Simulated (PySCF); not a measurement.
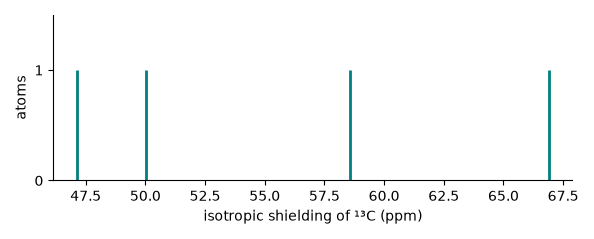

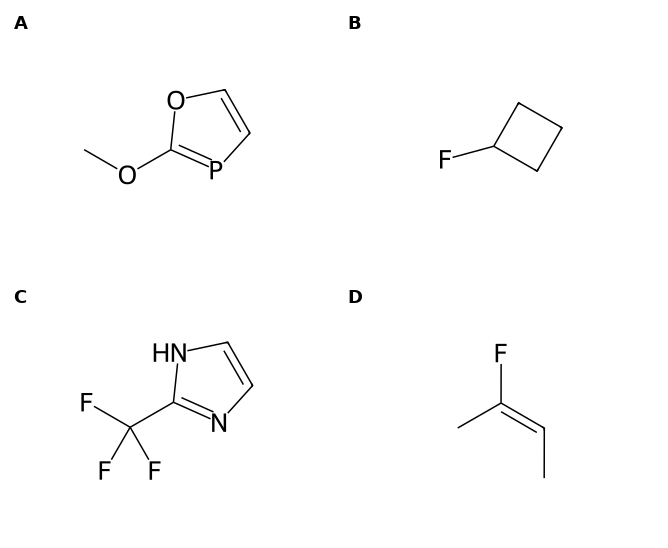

The sticks are computed shieldings of one of the molecules, for one fixed geometry (GFN2-xTB) with near-equal lines merged to their mean. Low shielding means a high chemical shift. Method: GIAO PBE0/pcSseg-1 NMR shielding, non-relativistic, gas phase (PySCF 2.14.0).

Which molecule gives this pattern?

C, `FC(F)(F)c1ncc[nH]1`. Its 4 C atoms give lines at 47.1, 50.0, 58.6, 66.9 ppm.

The geometry is semi-empirical. Around P such bond lengths and angles can be off by a tenth of an ångström or more and by several degrees, and values that hang on the shape move with them.

Cost: 4 timed runs behind this (PBE0/pcSseg-1 NMR shielding; inputs of 12 atoms) took 6.4 to 15 s of wall time each, on one thread (processor not recorded).
